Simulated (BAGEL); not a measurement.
# B2F4 at HF/3-21G (density fitting with qzvpp-jkfit)

Aim: the vertical singlet–triplet gap of B2F4 at HF/3-21G (density fitting with qzvpp-jkfit), from 2 runs. 

The calculation is run with BAGEL 1.2.2.

### Step 1. The molecule

B2F4: 6 atoms, total charge 0, spin state singlet. The shape is that of a GFN2-xTB optimisation.

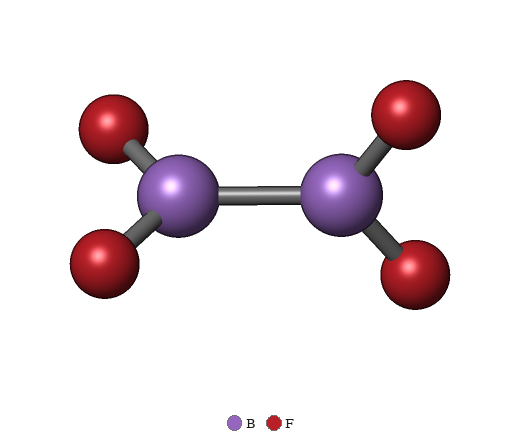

The structure, seen from a chosen angle (boron purple, fluorine red).

### Step 2. A single-point energy at HF/3-21G (density fitting with qzvpp-jkfit)

hf.json

```json
{ "bagel": [

{
  "title": "molecule",
  "basis": "3-21g",
  "df_basis": "qzvpp-jkfit",
  "angstrom": true,
  "geometry": [
    { "atom": "B", "xyz": [      -0.399670,      -0.717120,      -0.252320 ] },
    { "atom": "F", "xyz": [       0.169780,      -1.653840,      -0.981170 ] },
    { "atom": "F", "xyz": [      -1.650490,      -0.999850,       0.044010 ] },
    { "atom": "B", "xyz": [       0.400090,       0.716480,       0.253290 ] },
    { "atom": "F", "xyz": [       0.417730,       1.829460,      -0.449240 ] },
    { "atom": "F", "xyz": [       1.062560,       0.824870,       1.385430 ] }
  ]
},

{ "title": "hf" },

{ "title": "print", "file": "orbitals.molden", "orbitals": true }

]}
```

Run with:

```
$ BAGEL_NUM_THREADS=1 BAGEL hf.json > hf.out
```

Standard output:

```text
* using 1 threads per process

  ===============================================================
  ===============================================================

  *** Geometry ***

  { "atom" : "B", "xyz" : [     -0.755267,     -1.355160,     -0.476816 ] },
  { "atom" : "F", "xyz" : [      0.320838,     -3.125305,     -1.854143 ] },
  { "atom" : "F", "xyz" : [     -3.118974,     -1.889443,      0.083167 ] },
  { "atom" : "B", "xyz" : [      0.756061,      1.353951,      0.478649 ] },
  { "atom" : "F", "xyz" : [      0.789395,      3.457178,     -0.848941 ] },
  { "atom" : "F", "xyz" : [      2.007947,      1.558778,      2.618083 ] },

  Number of auxiliary basis functions:      458

  Since a DF basis is specified, we compute 2- and 3-index integrals:
    o Being stored without compression. Storage requirement is 0.011 GB

  Number of basis functions:       54
  Number of electrons      :       46

    * METHOD: MOLECULE                             0.12

  *** RHF ***

  === Nuclear Repulsion ===
   203.2186267658

      * DIIS with orbital gradients will be used.

  === RHF iteration (3-21g) ===
      0       -444.70766780          0.03521165           0.03
      1       -444.89230351          0.02137453           0.03
      2       -444.96964488          0.00128685           0.03
      3       -444.97038014          0.00014034           0.03
      4       -444.97039127          0.00002211           0.03
      5       -444.97039157          0.00000336           0.03
      6       -444.97039158          0.00000049           0.03
      7       -444.97039158          0.00000022           0.03
      8       -444.97039158          0.00000006           0.03
      9       -444.97039158          0.00000002           0.03
     10       -444.97039158          0.00000000           0.03
    * SCF iteration converged.

    * Permanent dipole moment:
           (   -0.000557,     0.001124,    -0.001834) a.u.

    * METHOD: HF                                   0.40

    * METHOD: PRINT                                0.01

  ===============================================================
```

It took 0.76 s on 1 thread of Arm Neoverse V2, shared host; peak memory 0.083 GiB.

### Step 3. The triplet at the same level

calc.json

```json
{ "bagel" : [

{
  "title" : "molecule",
  "basis" : "3-21g",
  "df_basis" : "qzvpp-jkfit",
  "angstrom" : "true",
  "geometry" : [
    { "atom" : "B", "xyz" : [      -0.399670,      -0.717120,      -0.252320 ] },
    { "atom" : "F", "xyz" : [       0.169780,      -1.653840,      -0.981170 ] },
    { "atom" : "F", "xyz" : [      -1.650490,      -0.999850,       0.044010 ] },
    { "atom" : "B", "xyz" : [       0.400090,       0.716480,       0.253290 ] },
    { "atom" : "F", "xyz" : [       0.417730,       1.829460,      -0.449240 ] },
    { "atom" : "F", "xyz" : [       1.062560,       0.824870,       1.385430 ] }
  ]
},

{
  "title" : "uhf",
  "nopen" : 2
},

{
  "title" : "print",
  "file" : "orbitals.molden",
  "orbitals" : "true"
}

]}
```

Run with:

```
$ BAGEL_NUM_THREADS=1 BAGEL calc.json > calc.out
```

Standard output:

```text
* using 1 threads per process

  ===============================================================
  ===============================================================

  *** Geometry ***

  { "atom" : "B", "xyz" : [     -0.755267,     -1.355160,     -0.476816 ] },
  { "atom" : "F", "xyz" : [      0.320838,     -3.125305,     -1.854143 ] },
  { "atom" : "F", "xyz" : [     -3.118974,     -1.889443,      0.083167 ] },
  { "atom" : "B", "xyz" : [      0.756061,      1.353951,      0.478649 ] },
  { "atom" : "F", "xyz" : [      0.789395,      3.457178,     -0.848941 ] },
  { "atom" : "F", "xyz" : [      2.007947,      1.558778,      2.618083 ] },

  Number of auxiliary basis functions:      458

  Since a DF basis is specified, we compute 2- and 3-index integrals:
    o Being stored without compression. Storage requirement is 0.011 GB

  Number of basis functions:       54
  Number of electrons      :       46

    * METHOD: MOLECULE                             0.12

  *** Open-shell HF ***

  === Nuclear Repulsion ===
   203.2186267658

      * DIIS with orbital gradients will be used.

  === UHF iteration (3-21g) ===
      0       -444.43635070          0.06371670           0.06
      1       -444.60348853          0.04218906           0.06
      2       -444.65732901          0.02601264           0.06
      3       -444.68771337          0.00136433           0.06
      4       -444.68834354          0.00050993           0.06
      5       -444.68845521          0.00018059           0.06
      6       -444.68847994          0.00004590           0.06
      7       -444.68848285          0.00002007           0.06
      8       -444.68848354          0.00001420           0.06
      9       -444.68848376          0.00001460           0.06
     10       -444.68848374          0.00001456           0.06
     11       -444.68848363          0.00001410           0.06
     12       -444.68848298          0.00001098           0.06
     13       -444.68848225          0.00000414           0.06
     14       -444.68848218          0.00000179           0.06
     15       -444.68848218          0.00000105           0.06
     16       -444.68848218          0.00000045           0.06
     17       -444.68848218          0.00000024           0.06
     18       -444.68848218          0.00000015           0.06
     19       -444.68848218          0.00000011           0.06
     20       -444.68848218          0.00000010           0.06
     21       -444.68848218          0.00000010           0.06
     22       -444.68848218          0.00000010           0.06
     23       -444.68848218          0.00000010           0.06
     24       -444.68848218          0.00000011           0.06
     25       -444.68848218          0.00000011           0.06
     26       -444.68848218          0.00000010           0.06
     27       -444.68848218          0.00000007           0.06
     28       -444.68848218          0.00000005           0.06
     29       -444.68848218          0.00000002           0.06
     30       -444.68848218          0.00000001           0.06
    * SCF iteration converged.

    * S^2 (UHF) is 2.0065

    * Permanent dipole moment:
           (    0.000232,     0.001620,    -0.001057) a.u.

    * METHOD: UHF                                  1.93

    * METHOD: PRINT                                0.01

  ===============================================================
```

Run time: 2.3 s. Hardware: 1 thread of Arm Neoverse V2, shared host; peak memory 0.083 GiB.

### Step 4. Results

At HF/3-21G (density fitting with qzvpp-jkfit):

```
                                        quantity          value
                           singlet: total energy  -444.97039 Eh
                          singlet: dipole moment         0.01 D
                            singlet: HOMO energy      -14.43 eV
                            singlet: LUMO energy        2.93 eV
                          singlet: HOMO–LUMO gap       17.36 eV
                           triplet: total energy  -444.68848 Eh
                          triplet: dipole moment         0.00 D
                                   triplet: ⟨S²⟩          2.006
vertical energy of the triplet above the singlet       7.671 eV
```

**Reading.** At this shape the triplet lies 7.67 eV (177 kcal/mol) above the singlet.
